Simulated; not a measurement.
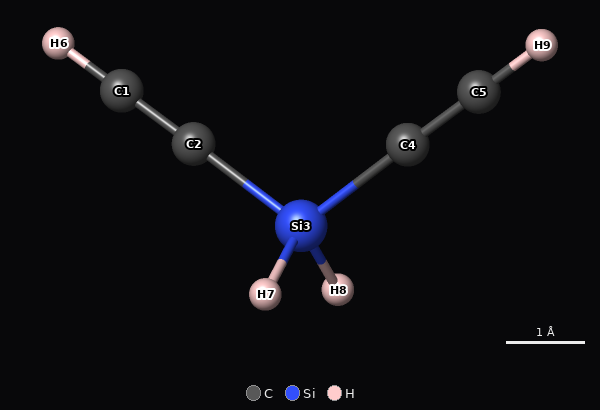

The input geometry (ball-and-stick view, seen at a tilt; atoms are numbered from 1 in the order of the input).

Geometry relaxation of C4H4Si

- system: C4H4Si, SMILES C#C[SiH2]C#C
- method: HF/6-31G*, RHF

The geometry comes from this level: PBE0-D4/def2-TZVP. Figures and captions count atoms from 1; the log counts them from 0 in places.

**The input**
```yaml
crystal:
  periodic: [false, false, false]
  atoms:
    - {symbol: C, position_ang: [1.986100, -0.068000, 1.693000]}
    - {symbol: C, position_ang: [1.245000, -0.318200, 0.775800]}
    - {symbol: Si, position_ang: [0.139500, -0.713800, -0.616400]}
    - {symbol: C, position_ang: [-1.252900, 0.459600, -0.648400]}
    - {symbol: C, position_ang: [-2.180600, 1.228700, -0.681700]}
    - {symbol: H, position_ang: [2.639600, 0.155600, 2.505100]}
    - {symbol: H, position_ang: [0.896100, -0.611400, -1.885800]}
    - {symbol: H, position_ang: [-0.384600, -2.089300, -0.450100]}
    - {symbol: H, position_ang: [-2.999800, 1.910300, -0.708600]}
basis:
  gaussian: {orbitals: "6-31G*"}
hamiltonian: {xc: hf}
relax: {f_tol: 0.002}
output: {orbitals: {seedname: orbitals}}
```

Launch command:
```bash
dft run input.yaml --threads 1 --pin off --max-ram 3480MiB --events-out events.jsonl --progress --plain --runs-dir runs
```

**What the program printed**
```
The last accepted step is kept in runs//last_step.txt (removed where the run ends without a failure and the disk answers)
Functional definition: HF
  name "HF"
  exchange = exact_x
  correlation = 0
959 factors; integrals over basis functions are off by at most 6.2e-4 eV
mean field evaluation 1: about -12041.1322 eV, gradient 2.9e1 eV
mean field evaluation 2: about -12041.2424 eV, gradient 2.9e1 eV
mean field evaluation 4: about -12043.8428 eV, gradient 3.5e0 eV
mean field evaluation 8: about -12043.8844 eV, gradient 1.8e-1 eV
mean field -12043.88453511 eV, -442.6045930273 hartree, gradient 2.1e-5 eV, S^2 0.000000; 0 other end points of the search recorded, 0 dependent functions left out
the calculation of the forces begins
reference -12043.88453511 eV, -442.6045930273 hartree; 21, 21 occupied and 66, 66 virtual orbitals, 959 factors
relax step   1: F+E_penalty+E_count = -12043.88453511 eV  Δ(F+E_penalty+E_count) = +0.000e0 eV  max|allowed force component| = 1.377e0 eV/Å  Δτ_max = 0.0000 Å  (38 SCF iters, accepted)
these checks for a lower state are left out or cut short: starts, cluster_reference, orbital_swaps, neighbouring_geometries, increment
959 factors; integrals over basis functions are off by at most 6.1e-4 eV
mean field evaluation 16: about -12043.9112 eV, gradient 6.8e-4 eV
mean field -12043.91123222 eV, -442.6055741280 hartree, gradient 4.5e-5 eV, S^2 0.000000; 0 other end points of the search recorded, 0 dependent functions left out
the calculation of the forces begins
reference -12043.91123222 eV, -442.6055741280 hartree; 21, 21 occupied and 66, 66 virtual orbitals, 959 factors
relax step   2: F+E_penalty+E_count = -12043.91123222 eV  Δ(F+E_penalty+E_count) = -2.670e-2 eV  max|allowed force component| = 2.100e-1 eV/Å  Δτ_max = 0.0167 Å  (35 SCF iters, accepted)
these checks for a lower state are left out or cut short: starts, cluster_reference, orbital_swaps, neighbouring_geometries, increment
959 factors; integrals over basis functions are off by at most 6.1e-4 eV
mean field -12043.91263911 eV, -442.6056258302 hartree, gradient 2.2e-5 eV, S^2 0.000000; 0 other end points of the search recorded, 0 dependent functions left out
the calculation of the forces begins
reference -12043.91263911 eV, -442.6056258302 hartree; 21, 21 occupied and 66, 66 virtual orbitals, 959 factors
relax step   3: F+E_penalty+E_count = -12043.91263911 eV  Δ(F+E_penalty+E_count) = -1.407e-3 eV  max|allowed force component| = 3.058e-2 eV/Å  Δτ_max = 0.0070 Å  (27 SCF iters, accepted)
these checks for a lower state are left out or cut short: starts, cluster_reference, orbital_swaps, neighbouring_geometries, increment
959 factors; integrals over basis functions are off by at most 6.1e-4 eV
mean field -12043.91266512 eV, -442.6056267858 hartree, gradient 1.2e-5 eV, S^2 0.000000; 0 other end points of the search recorded, 0 dependent functions left out
the calculation of the forces begins
reference -12043.91266512 eV, -442.6056267858 hartree; 21, 21 occupied and 66, 66 virtual orbitals, 959 factors
relax step   4: F+E_penalty+E_count = -12043.91266512 eV  Δ(F+E_penalty+E_count) = -2.600e-5 eV  max|allowed force component| = 1.831e-2 eV/Å  Δτ_max = 0.0014 Å  (27 SCF iters, accepted)
these checks for a lower state are left out or cut short: starts, cluster_reference, orbital_swaps, neighbouring_geometries, increment
959 factors; integrals over basis functions are off by at most 6.1e-4 eV
mean field evaluation 32: about -12043.8095 eV, gradient 5.5e-1 eV
mean field -12043.91268418 eV, -442.6056274863 hartree, gradient 7.4e-5 eV, S^2 0.000000; 0 other end points of the search recorded, 0 dependent functions left out
the calculation of the forces begins
reference -12043.91268418 eV, -442.6056274863 hartree; 21, 21 occupied and 66, 66 virtual orbitals, 959 factors
relax step   5: F+E_penalty+E_count = -12043.91268418 eV  Δ(F+E_penalty+E_count) = -1.906e-5 eV  max|allowed force component| = 1.302e-3 eV/Å  Δτ_max = 0.0009 Å  (25 SCF iters, accepted)
```

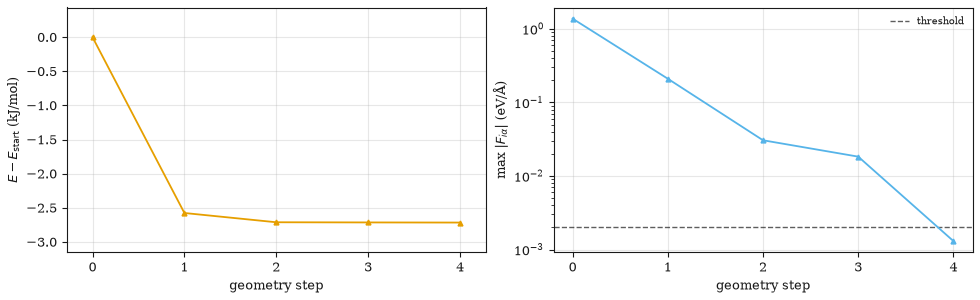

Progress of the relaxation, step by step (the first geometry is step 0 here and step 1 in the log).

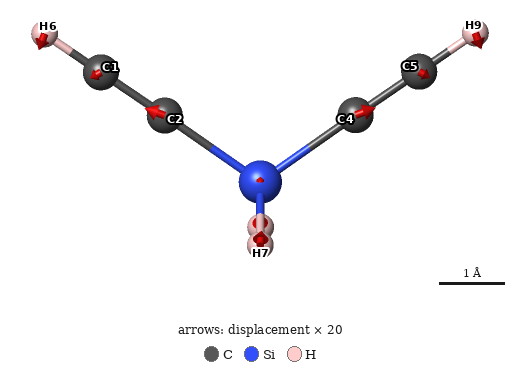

The starting structure with the displacements as red arrows, magnified 20 times (ball-and-stick view, seen at a tilt). The two geometries are laid on each other by the best rigid fit. The largest moves after the best rigid fit, 0.017 Å, are those of C2 and C4. Largest moves by element: C 0.017 Å, H 0.015 Å, Si 0.004 Å. Among the contacts that change: C2–Si3 1.821 → 1.835 Å, Si3–H7 1.481 → 1.469 Å, C1–C2 1.205 → 1.193 Å, C1–H6 1.066 → 1.058 Å. After 4 geometry steps the energy has fallen by 2.72 kJ/mol. The largest force component goes from 1.4 to 0.0013 eV/Å. (Atoms are counted from 1 in the order of the input.)

```
959 factors; integrals over basis functions are off by at most 6.1e-4 eV
mean field -12043.91268418 eV, -442.6056274863 hartree, gradient 7.4e-5 eV, S^2 0.000000; 1 other end points of the search recorded, 0 dependent functions left out
the calculation of the forces begins
reference -12043.91268418 eV, -442.6056274863 hartree; 21, 21 occupied and 66, 66 virtual orbitals, 959 factors
Total energy: -12043.91268418 eV, -442.6056274863 hartree
Atom 0 at     1.993897    -0.073879     1.694056 Å, force    -0.001154    -0.000323    -0.000853 eV/Å
Atom 1 at     1.257493    -0.317940     0.787199 Å, force     0.000470     0.000683     0.000584 eV/Å
Atom 2 at     0.138858    -0.710861    -0.613649 Å, force     0.000160    -0.000676    -0.000646 eV/Å
Atom 3 at    -1.267131     0.468048    -0.652022 Å, force    -0.000755     0.000503     0.000561 eV/Å
Atom 4 at    -2.187043     1.227418    -0.688969 Å, force     0.001302    -0.000664     0.000062 eV/Å
Atom 5 at     2.645106     0.144745     2.498994 Å, force     0.000610    -0.000093     0.000327 eV/Å
Atom 6 at     0.888194    -0.610488    -1.873207 Å, force     0.000004     0.000257     0.000055 eV/Å
Atom 7 at    -0.379324    -2.075710    -0.450125 Å, force    -0.000062     0.000077     0.000226 eV/Å
Atom 8 at    -3.001650     1.902167    -0.719377 Å, force    -0.000575     0.000235    -0.000316 eV/Å
Dipole moment:    -0.019464     0.106367     0.092235 e Å
```

**Trajectory as extended XYZ (Å, eV, eV/Å), 5 frames, from step=1 to step=5**
```
9
Properties=species:S:1:pos:R:3:forces:R:3 step=1 energy=-12043.88453
C     1.9861   -0.0680    1.6930   -0.6683  -0.2248  -0.8251
C     1.2450   -0.3182    0.7758    1.1059   0.3387   1.3335
Si    0.1395   -0.7138   -0.6164    0.0800  -0.4393  -0.3783
C    -1.2529    0.4596   -0.6484   -1.3773   1.1159  -0.0788
C    -2.1806    1.2287   -0.6817    0.8446  -0.6990   0.0311
H     2.6396    0.1556    2.5051   -0.2054  -0.0687  -0.2540
H     0.8961   -0.6114   -1.8858   -0.1305  -0.0348   0.2061
H    -0.3846   -2.0893   -0.4501    0.0966   0.2224  -0.0440
H    -2.9998    1.9103   -0.7086    0.2544  -0.2104   0.0095
9
Properties=species:S:1:pos:R:3:forces:R:3 step=2 energy=-12043.91123
C     1.9924   -0.0749    1.6916    0.1666   0.0573   0.2083
C     1.2558   -0.3170    0.7868   -0.0625  -0.0074  -0.0640
Si    0.1378   -0.7052   -0.6088    0.0346  -0.1860  -0.1614
C    -1.2655    0.4682   -0.6509    0.0734  -0.0511   0.0143
C    -2.1850    1.2253   -0.6894   -0.2100   0.1754  -0.0066
H     2.6453    0.1430    2.4972   -0.0347  -0.0140  -0.0455
H     0.8872   -0.6116   -1.8717   -0.0179   0.0182   0.0409
H    -0.3785   -2.0742   -0.4512    0.0062   0.0459   0.0144
H    -3.0012    1.9001   -0.7208    0.0442  -0.0383  -0.0006
9
Properties=species:S:1:pos:R:3:forces:R:3 step=3 energy=-12043.91264
C     1.9931   -0.0739    1.6933    0.0117   0.0047   0.0161
C     1.2568   -0.3181    0.7866    0.0039   0.0027   0.0053
Si    0.1388   -0.7105   -0.6133    0.0057  -0.0306  -0.0265
C    -1.2663    0.4676   -0.6520   -0.0053   0.0046   0.0012
C    -2.1861    1.2269   -0.6887   -0.0153   0.0138   0.0001
H     2.6440    0.1451    2.4983    0.0017  -0.0005   0.0009
H     0.8886   -0.6097   -1.8732   -0.0052  -0.0031   0.0073
H    -0.3799   -2.0756   -0.4494    0.0043   0.0077  -0.0033
H    -3.0006    1.9017   -0.7187   -0.0015   0.0006  -0.0010
9
Properties=species:S:1:pos:R:3:forces:R:3 step=4 energy=-12043.91266
C     1.9938   -0.0737    1.6942    0.0015   0.0005   0.0024
C     1.2574   -0.3178    0.7873   -0.0040  -0.0012  -0.0053
Si    0.1388   -0.7107   -0.6135    0.0033  -0.0178  -0.0155
C    -1.2671    0.4682   -0.6519    0.0050  -0.0046   0.0004
C    -2.1870    1.2276   -0.6888   -0.0020   0.0021  -0.0001
H     2.6450    0.1449    2.4991    0.0020   0.0004   0.0021
H     0.8885   -0.6108   -1.8739   -0.0095   0.0005   0.0168
H    -0.3795   -2.0765   -0.4503    0.0060   0.0183  -0.0005
H    -3.0016    1.9023   -0.7192   -0.0024   0.0017  -0.0003
9
Properties=species:S:1:pos:R:3:forces:R:3 step=5 energy=-12043.91268
C     1.9939   -0.0739    1.6941   -0.0012  -0.0003  -0.0009
C     1.2575   -0.3179    0.7872    0.0005   0.0007   0.0006
Si    0.1389   -0.7109   -0.6136    0.0002  -0.0007  -0.0006
C    -1.2671    0.4680   -0.6520   -0.0008   0.0005   0.0006
C    -2.1870    1.2274   -0.6890    0.0013  -0.0007   0.0001
H     2.6451    0.1447    2.4990    0.0006  -0.0001   0.0003
H     0.8882   -0.6105   -1.8732    0.0000   0.0003   0.0001
H    -0.3793   -2.0757   -0.4501   -0.0001   0.0001   0.0002
H    -3.0017    1.9022   -0.7194   -0.0006   0.0002  -0.0003
```

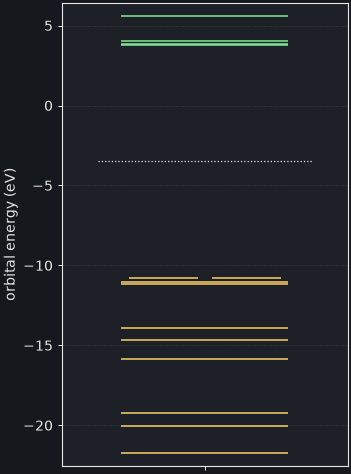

Orbital energies near the frontier; the dotted line parts filled from empty levels, and levels within 0.02 eV of each other stand side by side. Highest filled −10.79 eV, lowest empty 3.80 eV, 14.59 eV apart.

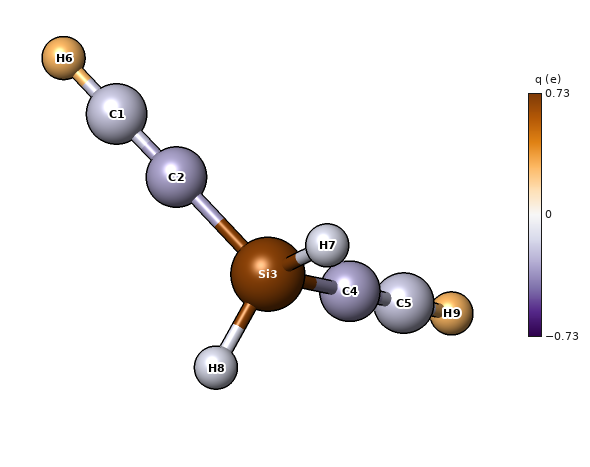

Mulliken charges, as the colour of each atom (ball-and-stick view, seen at a tilt; atoms are numbered from 1 in the order of the input). By element: C −0.30 to −0.20, Si +0.69 and H −0.13 to +0.29 e.

**Results in brief**

- outcome: converged
- total energy: −442.605627 hartree
- basis functions: 87
- largest force: 0.001 eV/Å
- SCF solution under orbital rotations: stable
- HOMO: −10.79 eV
- LUMO: 3.80 eV
- dipole moment: 0.68 D
- hardware: 1 thread of Intel Xeon (Granite Rapids), 32 GiB of memory available, shared host
- wall time: 7.5 s
- peak memory: 0.17 GiB
